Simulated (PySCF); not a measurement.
## Electronic structure of C$_{5}$H$_{9}$NSi in real space

```xyz
16

C    -2.2420    2.1707    0.0594
N    -1.5883    1.2085   -0.4279
Si   -0.9658   -0.1377    0.5250
C    -1.6388   -1.7202   -0.2003
C     0.8590   -0.1094    0.4237
C     2.0768   -0.1134    0.3622
C     3.5256   -0.1125    0.2871
H    -2.4872    2.2842    1.1391
H    -2.6185    2.9828   -0.5920
H    -1.3711    0.0098    1.9645
H    -1.3841   -1.7783   -1.2692
H    -1.2080   -2.5953    0.3093
H    -2.7344   -1.7602   -0.1004
H     3.9143   -1.1307    0.1292
H     3.8745    0.5148   -0.5481
H     3.9703    0.2805    1.2148
```

Geometry: PBE0-D3(BJ)/def2-SVP.

Computed with PySCF 2.14.0, PBE0/pcSseg-1, SCF density, gas phase, non-relativistic.

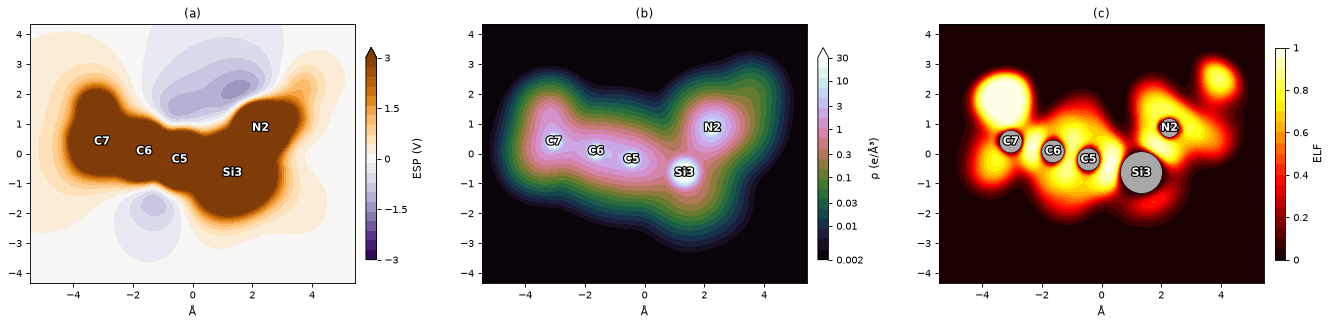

Figure 1. (a) molecular electrostatic potential; (b) total electron density; (c) electron localisation function on the plane of atoms N2, Si3 and C5. Grey discs cover the atomic cores in the ELF map.

**What do the fields say about this system?**

- Atoms in the plane: N, Si and C.
- C–C (1.22 Å): ρ is about 2.7 e/Å³ halfway; the ELF peaks at about 0.85 between the atoms: a multiple bond.
- Si–N (1.76 Å): the density is about 1 e/Å³ at the midpoint; the ELF peaks at about 0.95 between the atoms (a polar covalent bond).
- C–Si (1.83 Å): the density is about 0.96 e/Å³ at the midpoint; the ELF peaks at about 0.95 between the atoms; a shared electron pair.
- The ELF also peaks beside N2, away from the bonds: lone-pair regions.
- In this plane, outside the dense part of the molecule, the potential is most negative (−1.5 V) near N2.

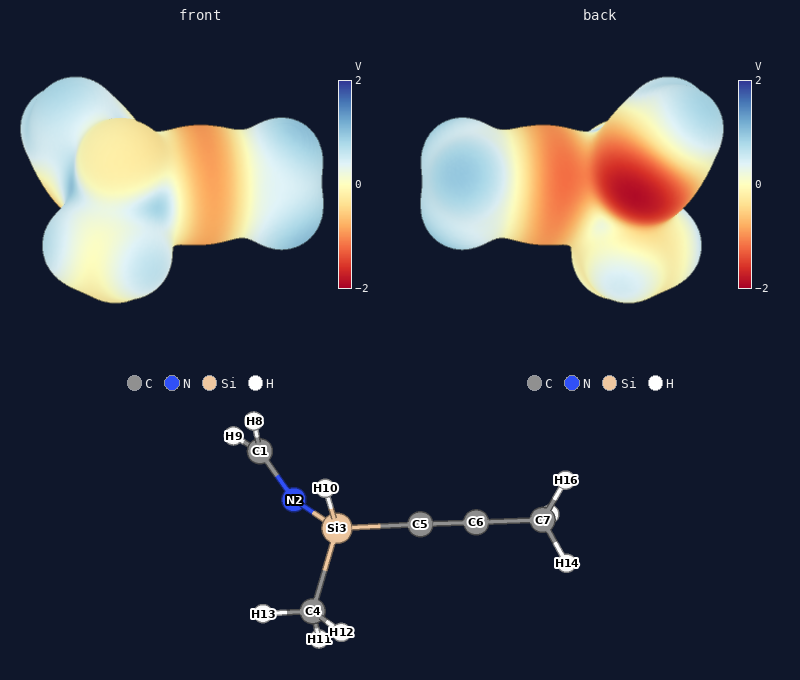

Figure 2. The electrostatic potential painted on the density surface at 0.002 e/bohr³, seen from the front and from behind; the colour scale runs from red (negative) to blue (positive). The bare structure is drawn below in the same view.

**Describe the electrostatic potential map.**

The most negative region (about −1.8 V) lies over N2, the most positive (about +1.0 V) over Si3, H14, H15 and H16. N2 is a likely acceptor of a hydrogen bond.

**How polar is the molecule by this calculation?**

Its dipole moment is 1.08 D.

Run time: the PBE0/pcSseg-1 NMR shielding run behind this (16 atoms in its input) took 30 s of wall time on one thread of Intel Xeon 6975P-C, with a peak memory of 0.81 GiB. The host was shared with other jobs.
